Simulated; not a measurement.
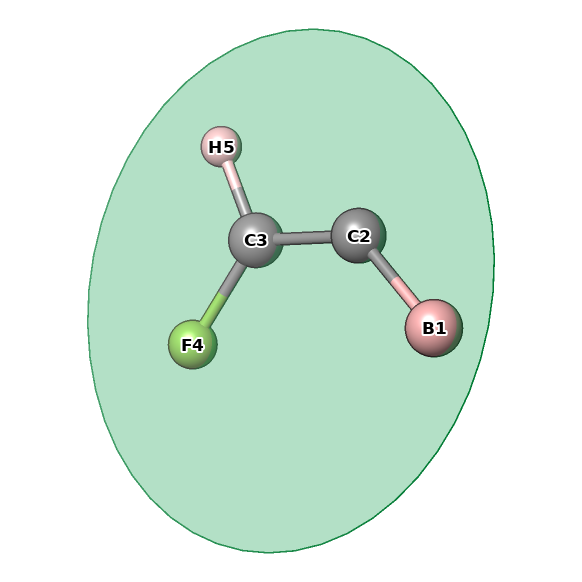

A disc through the centre of mass is drawn in. Atoms fade into the background with distance from the viewer. Charge +1, singlet. The computed structure is the end point of a PBE0-D4/def2-TZVP optimisation. No frequency run is at hand to confirm it as a minimum.

Q: Is the plane of the disc a mirror plane of the structure?

A: Yes. The reflection leaves B1, C2, C3, F4, H5 in place. The point group is Cs.

Time and hardware: the PBE0-D4/def2-TZVP run behind this (5 atoms in its input) took 6.5 s (wall time) on 2 threads of Intel Xeon 6975P-C. The host was shared, and the program was a development build.
